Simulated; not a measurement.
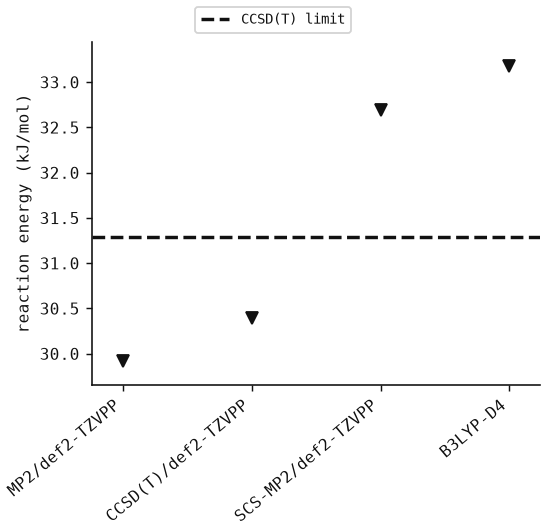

Electronic reaction energy of CH₅ClSi₂ (Cl[SiH]1C[SiH2]1) + H₂S (S) → CH₆SSi₂ (S[SiH]1C[SiH2]1) + HCl (Cl) (SMILES in brackets) at several levels (functionals in def2-TZVPP unless a basis is named), isolated molecules at PBE0-D4 triple-zeta geometries, minima by their frequencies, no zero-point or thermal terms. The line is frozen-core CCSD(T) at the basis limit (MP2 extrapolated from triple and quadruple zeta, plus CCSD(T) less MP2 in a smaller set). The distance of MP2/def2-TZVPP, CCSD(T)/def2-TZVPP and SCS-MP2/def2-TZVPP to the limit includes basis error.

Q: Which level comes closest to the line (CCSD(T) limit), and which misses most?

A: Closest CCSD(T)/def2-TZVPP (30.4 kJ/mol), against 31.3 kJ/mol; farthest B3LYP-D4 (33.2 kJ/mol).

Q: What range do the values span, the line included?

A: From 29.9 kJ/mol (MP2/def2-TZVPP) to 33.2 kJ/mol (B3LYP-D4).
